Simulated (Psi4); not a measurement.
# SnCl4 (SMILES [Cl][Sn]([Cl])([Cl])[Cl]): B3LYP/def2-SVP (core potential)

What is the vertical singlet–triplet gap of SnCl4 at B3LYP/def2-SVP (core potential)? 

Program for the calculation: Psi4 1.11.

1 further run of the same task is left out (it didn't finish).

**1. The structure to begin with**

SnCl4 has 5 atoms, charge 0, and is taken as a singlet. SMILES: `[Cl][Sn]([Cl])([Cl])[Cl]`. The shape is that of a PBE0-D4/def2-TZVP optimisation.

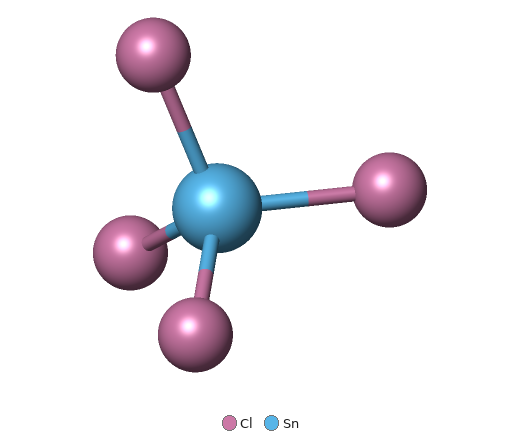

The structure, seen from a chosen angle (chlorine pink, tin blue).

**2. Energy and gradient at B3LYP/def2-SVP (core potential)**

cl4sn.in

```
memory 2200 mb

molecule {
  Cl
  Sn 1 R2
  Cl 2 R3 1 A3
  Cl 2 R4 3 A4 1 D4
  Cl 2 R5 4 A5 3 D5

  R2 = 2.287484
  R3 = 2.287458
  A3 = 109.47044
  R4 = 2.287395
  A4 = 109.47141
  D4 = -119.99967
  R5 = 2.287446
  A5 = 109.47266
  D5 = 120.00058
  units angstrom
  symmetry c1
  no_reorient
  no_com
}

set {
  basis def2-SVP
  puream true
  e_convergence 1e-09
  d_convergence 1e-08
  scf_type pk
  dft_radial_points 99
  dft_spherical_points 590
}

gradient("b3lyp")
```

Run with:

```bash
$ psi4 -n 1 cl4sn.in cl4sn.out
```

cl4sn.out:

```text
Psi4 1.11 release

gradient() will perform analytic gradient computation.

   => Loading Basis Set <=

    Name: DEF2-SVP
    Role: ORBITAL
    Keyword: BASIS

    !!!  WARNING: ECP capability is in beta. Please check occupations closely.  !!!

         ---------------------------------------------------------
                                   SCF
                              RKS Reference
                        1 Threads,   2098 MiB Core
         ---------------------------------------------------------

  ==> Geometry <==

    Molecular point group: c1
    Full point group: C1

    Geometry (in Angstrom), charge = 0, multiplicity = 1:

       Center              X                  Y                   Z               Mass
    ------------   -----------------  -----------------  -----------------  -----------------
         CL           0.000008986847     0.000012075405    -2.287470609104    34.968852682000
         SN           0.000008986847     0.000012075405     0.000013390896   119.902201630000
         CL           0.000008986847    -2.156634397633     0.762470007431    34.968852682000
         CL           1.867663211652     1.078292745340     0.762479376652    34.968852682000
         CL          -1.867711999702     1.078288172395     0.762475309933    34.968852682000

  Running in c1 symmetry.

  Rotational constants: A =      0.03455  B =      0.03455  C =      0.03455 [cm^-1]
  Rotational constants: A =   1035.78283  B =   1035.77687  C =   1035.76567 [MHz]
  Nuclear repulsion =  591.733352028766149

  Charge       = 0
  Multiplicity = 1
  Electrons    = 90
  Nalpha       = 45
  Nbeta        = 45

  ==> Algorithm <==

  SCF Algorithm Type is PK.
  DIIS enabled.
  MOM disabled.
  Fractional occupation disabled.
  Guess Type is SAD.
  Energy threshold   = 1.00e-09
  Density threshold  = 1.00e-08
  Integral threshold = 1.00e-12

  ==> Primary Basis <==

  Basis Set: DEF2-SVP
    Blend: DEF2-SVP
    Number of shells: 42
    Number of basis functions: 98
    Number of Cartesian functions: 104
    Spherical Harmonics?: true
    Max angular momentum: 2

  Core potential: DEF2-SVP
    Number of shells: 4
    Number of ECP primitives: 18
    Number of ECP core electrons: 28
    Max angular momentum: 3

  ==> DFT Potential <==

   => LibXC <=

    Version 7.1.2

   => Composite Functional: B3LYP <=

    B3LYP Hyb-GGA Exchange-Correlation Functional

    Deriv               =              1
    GGA                 =           TRUE
    Meta                =          FALSE

    Exchange Hybrid     =           TRUE
    MP2 Hybrid          =          FALSE

   => Exchange Functionals <=

    0.0800   Slater exchange
    0.7200         Becke 88

   => Exact (HF) Exchange <=

    0.2000               HF

   => Correlation Functionals <=

    0.1900   Vosko, Wilk & Nusair (VWN5_RPA)
    0.8100   Lee, Yang & Parr

   => LibXC Density Thresholds  <==

    XC_HYB_GGA_XC_B3LYP:  1.00E-15

   => Molecular Quadrature <=

    Radial Scheme          =       TREUTLER
    Pruning Scheme         =           NONE
    Nuclear Scheme         =       TREUTLER

    Blocking Scheme        =         OCTREE
    BS radius alpha        =              1
    Pruning alpha          =              1
    Radial Points          =             99
    Spherical Points       =            590
    Total Points           =         271184
    Total Blocks           =           2130
    Max Points             =            256
    Max Functions          =             86
    Weights Tolerance      =       1.00E-15

  ==> Integral Setup <==

  Using in-core PK algorithm.
   Calculation information:
      Number of atoms:                   5
      Number of AO shells:              42
      Number of primitives:             95
      Number of atomic orbitals:       104
      Number of basis functions:        98

      Integral cutoff                 1.00e-12
      Number of threads:                 1

  Performing in-core PK
  Using 23537052 doubles for integral storage.
  We computed 288994 shell quartets total.
  Whereas there are 408156 unique shell quartets.

  ==> DiskJK: Disk-Based J/K Matrices <==

    J tasked:                  Yes
    K tasked:                  Yes
    wK tasked:                  No
    Memory [MiB]:             1098
    Schwarz Cutoff:          1E-12

  Cached 100.0% of DFT collocation blocks in 0.464 [GiB].

  Minimum eigenvalue in the overlap matrix is 2.4392505866E-02.
  Reciprocal condition number of the overlap matrix is 7.0905003818E-03.
    Using symmetric orthogonalization.

  ==> Pre-Iterations <==

  SCF Guess: Superposition of Atomic Densities via on-the-fly atomic UHF (no occupation information).

   -------------------------
    Irrep   Nso     Nmo
   -------------------------
     A         98      98
   -------------------------
    Total      98      98
   -------------------------

  ==> Iterations <==

                        Total Energy        Delta E     RMS |[F,P]|

   @RKS iter SAD: -2053.68862515232422   -2.05369e+03   0.00000e+00
   @RKS iter   1: -2054.73923597822250   -1.05061e+00   3.96386e-03 ADIIS/DIIS
   @RKS iter   2: -2054.77655076004021   -3.73148e-02   2.67704e-03 ADIIS/DIIS
   @RKS iter   3: -2054.80786562675530   -3.13149e-02   1.68461e-04 ADIIS/DIIS
   @RKS iter   4: -2054.80798568760611   -1.20061e-04   6.31460e-05 DIIS
   @RKS iter   5: -2054.80800834538059   -2.26578e-05   1.02708e-05 DIIS
   @RKS iter   6: -2054.80800878898935   -4.43609e-07   2.78520e-06 DIIS
   @RKS iter   7: -2054.80800883408301   -4.50937e-08   4.87363e-07 DIIS
   @RKS iter   8: -2054.80800883532447   -1.24146e-09   3.92594e-08 DIIS
   @RKS iter   9: -2054.80800883533539   -1.09139e-11   1.16884e-08 DIIS
   @RKS iter  10: -2054.80800883533539    0.00000e+00   1.12418e-09 DIIS
  Energy and wave function converged.

  ==> Post-Iterations <==

   Electrons on quadrature grid:
      Ntotal   =   90.0000009301 ; deviation = 9.301e-07

    Orbital Energies [Eh]
    ---------------------

    Doubly Occupied:

       1A   -101.525774     2A   -101.525703     3A   -101.525697
       4A   -101.525694     5A     -9.480309     6A     -9.480263
       7A     -9.480257     8A     -9.480253     9A     -7.247669
      10A     -7.247655    11A     -7.247650    12A     -7.247645
      13A     -7.239975    14A     -7.239973    15A     -7.239970
      16A     -7.239954    17A     -7.239953    18A     -7.239949
      19A     -7.239946    20A     -7.239945    21A     -5.199975
      22A     -3.541528    23A     -3.541528    24A     -3.541527
      25A     -1.129854    26A     -1.129853    27A     -1.129851
      28A     -1.122746    29A     -1.122746    30A     -0.861299
      31A     -0.827027    32A     -0.827019    33A     -0.827015
      34A     -0.541100    35A     -0.418586    36A     -0.418581
      37A     -0.418578    38A     -0.355412    39A     -0.355412
      40A     -0.350955    41A     -0.350955    42A     -0.350954
      43A     -0.338575    44A     -0.338573    45A     -0.338570

    Virtual:

      46A     -0.119751    47A      0.002797    48A      0.002799
      49A      0.002808    50A      0.111081    51A      0.183724
      52A      0.183725    53A      0.183726    54A      0.271321
      55A      0.271323    56A      0.398434    57A      0.398437
      58A      0.398441    59A      0.571381    60A      0.571382
      61A      0.571383    62A      0.643406    63A      0.725618
      64A      0.725620    65A      0.725625    66A      0.751295
      67A      0.751297    68A      0.751301    69A      0.752556
      70A      0.752556    71A      0.754462    72A      0.754464
      73A      0.754467    74A      0.770996    75A      0.770996
      76A      0.770996    77A      0.777809    78A      0.794985
      79A      0.794985    80A      0.886074    81A      0.886076
      82A      0.886077    83A      0.892989    84A      0.892992
      85A      0.892996    86A      1.033807    87A      1.033811
      88A      1.033814    89A      1.036400    90A      1.036402
      91A      1.250143    92A      1.268887    93A      1.268891
      94A      1.268896    95A     15.031097    96A     15.031138
      97A     15.031221    98A     51.597124

    Final Occupation by Irrep:
              A
    DOCC [    45 ]
    NA   [    45 ]
    NB   [    45 ]

  @RKS Final Energy: -2054.80800883533539

   => Energetics <=

    Nuclear Repulsion Energy =            591.7333520287661486
    One-Electron Energy =               -4097.3521720203461882
    Two-Electron Energy =                1556.6634712041670809
    DFT Exchange-Correlation Energy =    -105.8526600479222708
    Empirical Dispersion Energy =           0.0000000000000000
    VV10 Nonlocal Energy =                  0.0000000000000000
    Total Energy =                      -2054.8080088353353858

Computation Completed

Properties will be evaluated at   0.000000,   0.000000,   0.000000 [a0]

Properties computed using the SCF density matrix

 Multipole Moments:

 ------------------------------------------------------------------------------------
     Multipole            Electronic (a.u.)      Nuclear  (a.u.)        Total (a.u.)
 ------------------------------------------------------------------------------------

 L = 1.  Multiply by 2.5417464519 to convert [e a0] to [Debye]
 Dipole X            :          0.0006956           -0.0006163            0.0000793
 Dipole Y            :          0.0009202           -0.0008281            0.0000921
 Dipole Z            :          0.0010397           -0.0009183            0.0001214
 Magnitude           :                                                    0.0001718

 ------------------------------------------------------------------------------------

	total time  =          6 seconds =       0.10 minutes

         ------------------------------------------------------------
                                   SCF GRAD
         ------------------------------------------------------------

  ==> Geometry <==

    Molecular point group: c1
    Full point group: C1

    Geometry (in Angstrom), charge = 0, multiplicity = 1:

       Center              X                  Y                   Z               Mass
    ------------   -----------------  -----------------  -----------------  -----------------
         CL           0.000008986847     0.000012075405    -2.287470609104    34.968852682000
         SN           0.000008986847     0.000012075405     0.000013390896   119.902201630000
         CL           0.000008986847    -2.156634397633     0.762470007431    34.968852682000
         CL           1.867663211652     1.078292745340     0.762479376652    34.968852682000
         CL          -1.867711999702     1.078288172395     0.762475309933    34.968852682000

  Nuclear repulsion =  591.733352028766149

  ==> Basis Set <==

  Basis Set: DEF2-SVP
    Blend: DEF2-SVP
    Number of shells: 42
    Number of basis functions: 98
    Number of Cartesian functions: 104
    Spherical Harmonics?: true
    Max angular momentum: 2

  Core potential: DEF2-SVP
    Number of shells: 4
    Number of ECP primitives: 18
    Number of ECP core electrons: 28
    Max angular momentum: 3

  ==> DirectJKGrad: Integral-Direct SCF Gradients <==

    Gradient:                    1
    J tasked:                  Yes
    K tasked:                  Yes
    wK tasked:                  No
    Integrals threads:           1
    Schwarz Cutoff:          1E-12

  ==> DFT Potential <==

   => LibXC <=

    Version 7.1.2

   => Composite Functional: B3LYP <=

    B3LYP Hyb-GGA Exchange-Correlation Functional

    Deriv               =              1
    GGA                 =           TRUE
    Meta                =          FALSE

    Exchange Hybrid     =           TRUE
    MP2 Hybrid          =          FALSE

   => Exchange Functionals <=

    0.0800   Slater exchange
    0.7200         Becke 88

   => Exact (HF) Exchange <=

    0.2000               HF

   => Correlation Functionals <=

    0.1900   Vosko, Wilk & Nusair (VWN5_RPA)
    0.8100   Lee, Yang & Parr

   => LibXC Density Thresholds  <==

    XC_HYB_GGA_XC_B3LYP:  1.00E-15

   => Molecular Quadrature <=

    Radial Scheme          =       TREUTLER
    Pruning Scheme         =           NONE
    Nuclear Scheme         =       TREUTLER

    Blocking Scheme        =         OCTREE
    BS radius alpha        =              1
    Pruning alpha          =              1
    Radial Points          =             99
    Spherical Points       =            590
    Total Points           =         271184
    Total Blocks           =           2130
    Max Points             =            256
    Max Functions          =             86
    Weights Tolerance      =       1.00E-15

  -Total Gradient:
     Atom            X                  Y                   Z
    ------   -----------------  -----------------  -----------------
       1        0.000005172552     0.000003143251     0.017128440820
       2        0.000011493805     0.000017061491     0.000021268533
       3        0.000007482720     0.016150195830    -0.005727674201
       4       -0.014014468381    -0.008086539963    -0.005716656112
       5        0.013992869510    -0.008090051523    -0.005712303121

	total time  =          5 seconds =       0.08 minutes

    Psi4 run time: 0:00:10.87
```

Run time: 12 s. Hardware: 1 thread of Intel Xeon 6975P-C (Granite Rapids), shared host; peak memory 0.87 GiB.

[end of part 1 of 2]
